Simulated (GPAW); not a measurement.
# Ru chain with CO on top of one atom: one junction, four ways to compute it

The conductance of a Ru chain with CO on top of one atom at zero bias, for electrons of each energy, on one geometry (GPAW), by PBE and DZP basis; PBE and SZP basis; PBE and SZ basis; LDA and DZP basis. SZ, SZP and DZP are atomic-orbital bases of growing size. The atoms stand where they were built, without relaxation. Both spins are treated alike.

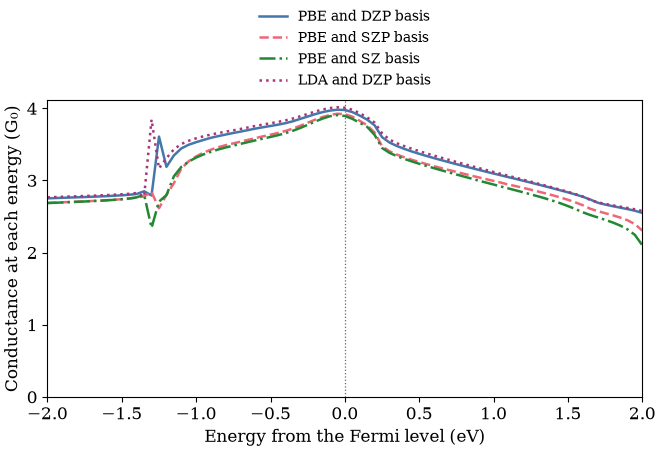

| run | conductance at the Fermi level (G₀ = 2e²/h) |
| --- | --- |
| PBE and DZP basis | 3.98 |
| PBE and SZP basis | 3.92 |
| PBE and SZ basis | 3.89 |
| LDA and DZP basis | 4.01 |

At the Fermi level the conductances lie within 3 % of each other. The largest difference from the first one anywhere in the window is 1.1 G₀. Peaks and dips narrower than the step between energies can be missed or misdrawn.

Measured cost of this study's runs, whether or not they are used above (GPAW, transmission, Ru15CO, 17 atoms, k-mesh 1×1×3, transverse mesh 1×1), all on 2 threads of Arm Neoverse V1, shared host:

| level | basis | wall time |
| --- | --- | --- |
| PBE, LCAO | dzp | 5.3 min |
| PBE, LCAO | szp(dzp) | 3.7 min |
| PBE, LCAO | sz(dzp) | 2.8 min |
| LDA, LCAO | dzp | 5.4 min |
